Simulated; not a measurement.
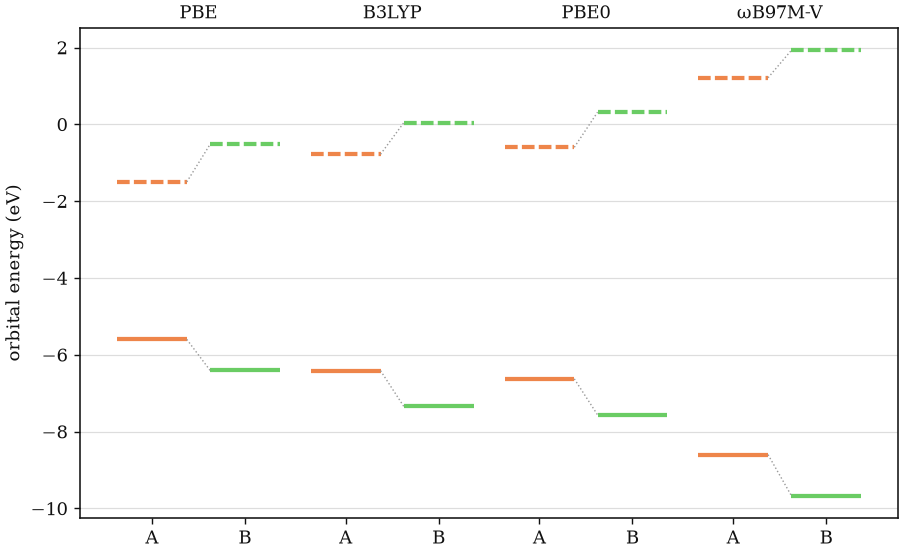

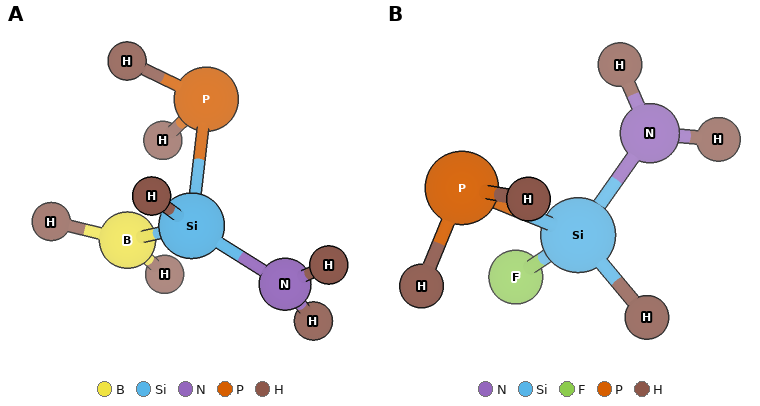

One change: A, BSiPNH₇ (SMILES B[Si@@H](N)P), becomes B, SiPNH₅F (SMILES N[Si@H](F)P). BH₂ on Si is replaced by F. HOMO (solid) and LUMO (dashed) computed in def2-TZVPP at PBE0-D4/def2-TZVP geometries, both minima by their frequencies, gas phase. Empty levels above zero depend strongly on the basis.

### What does the change do to HOMO and LUMO?

PBE: the HOMO falls by 0.81 eV, the LUMO rises by 0.98 eV, and the separation goes from 4.10 to 5.88 eV. B3LYP: the HOMO falls by 0.93 eV, the LUMO rises by 0.82 eV, and the separation goes from 5.64 to 7.39 eV. PBE0: the HOMO falls by 0.94 eV, the LUMO rises by 0.91 eV, and the separation goes from 6.03 to 7.88 eV. ωB97M-V: the HOMO falls by 1.06 eV, the LUMO rises by 0.71 eV, and the separation goes from 9.81 to 11.59 eV.

### Do the functionals agree on the effect?

They agree on the direction for both levels; the HOMO shift lies between −1.06 and −0.81 eV and the LUMO shift between 0.71 and 0.98 eV, while the separations themselves differ by up to 5.7 eV between functionals.
